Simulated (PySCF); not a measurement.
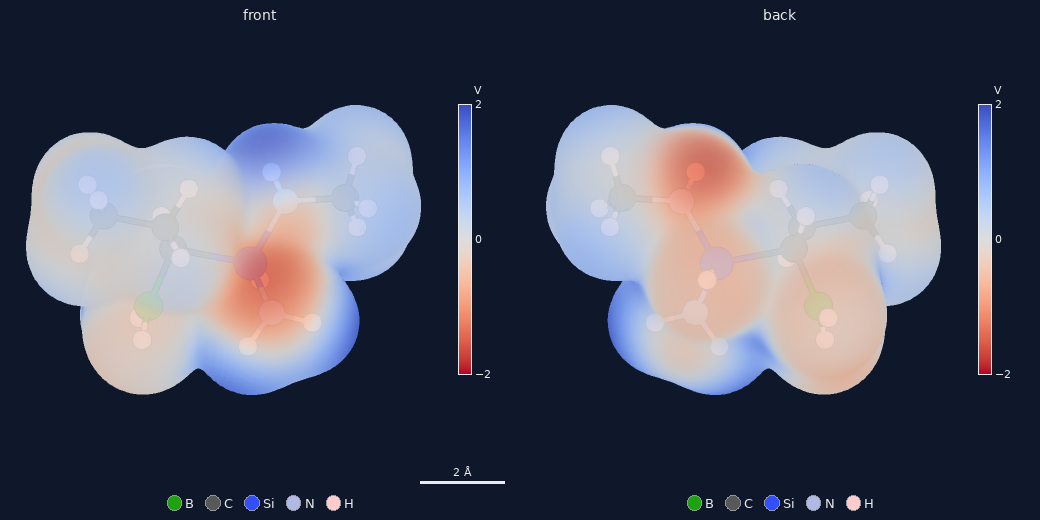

Figure 1: C4H15BN2Si. The electrostatic potential painted on the density surface at 0.002 e/bohr³, seen from the front and from behind; the colour scale runs from red (negative) to blue (positive).

Geometry: GFN2-xTB.

Theory: PySCF 2.14.0, PBE0/pcSseg-1, SCF density, gas phase, non-relativistic.

```xyz
23

B     1.5072    1.5246   -0.8092
C     0.9102    0.1275   -0.5883
C     1.4367   -0.6868    0.5922
C     2.8999   -1.0692    0.3892
Si   -0.9336    0.6105   -0.3345
N    -0.9956    1.5355    1.1267
N    -1.8419   -0.8446   -0.2566
C    -3.2627   -0.8406   -0.0208
H     1.4517    2.0294   -1.8645
H     1.9620    2.1325    0.0850
H     0.9167   -0.4970   -1.4828
H     0.8515   -1.6022    0.7195
H     1.3442   -0.1030    1.5093
H     3.2695   -1.6534    1.2306
H     3.5102   -0.1738    0.2913
H     3.0189   -1.6608   -0.5170
H    -1.5022    1.3055   -1.5022
H    -0.3294    2.2787    1.2625
H    -1.8868    1.7897    1.5220
H    -1.4095   -1.6772    0.1114
H    -3.6927    0.0218   -0.5237
H    -3.7166   -1.7453   -0.4280
H    -3.5125   -0.7746    1.0440
```

> Which sites attract a positive test charge, and which a negative one?

A positive charge is drawn to the negative regions and a negative charge to the positive ones. The most negative region (about −1.3 V) lies over N6 and N7, the most positive (about +1.6 V) over H19.

Run time: the PBE0/pcSseg-1 NMR shielding run behind this (23 atoms in its input) took 84 s of wall time on one thread of Arm Neoverse N1, with a peak memory of 0.95 GiB. The host was shared with other jobs.
